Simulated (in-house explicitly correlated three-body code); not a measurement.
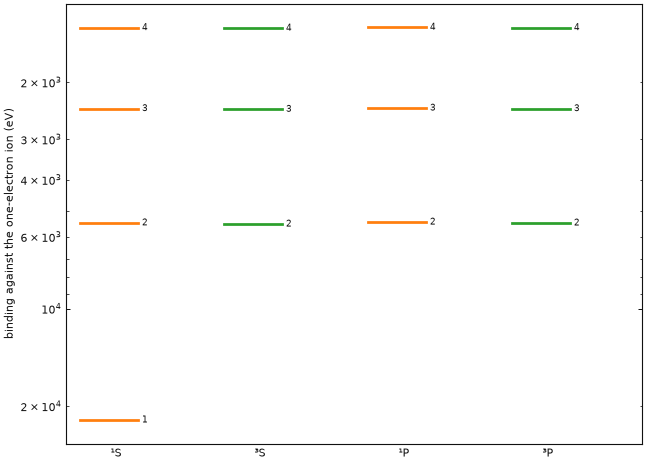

Two electrons around a point charge Z = 40.901. Computed variationally in 260 exponentially correlated functions with an in-house code, non-relativistic, converged to about 10⁻⁸ of the energy. The plot shows the bound S and P states that converged, by term and principal number n, on a logarithmic scale of binding.

Describe the level scheme.

The ground state is bound by 22.07 keV. The n = 2 states drawn run, from the deepest, 2 ³S (5482 eV), 2 ³P (5441 eV), 2 ¹S (5435 eV), 2 ¹P (5405 eV). Exchange puts 2 ³S below 2 ¹S by 47.0 eV and 2 ³P below 2 ¹P by 35.7 eV. Quantum defects n − (Z − 1)/√(2 E(binding)): 2 ³S 0.012, 2 ³P 0.005, 2 ¹S 0.004, 2 ¹P −0.002.

The run behind this needed 21 s (wall time) on one thread of AMD EPYC 9R14 (Zen 4). The host was shared, so the time is rough.
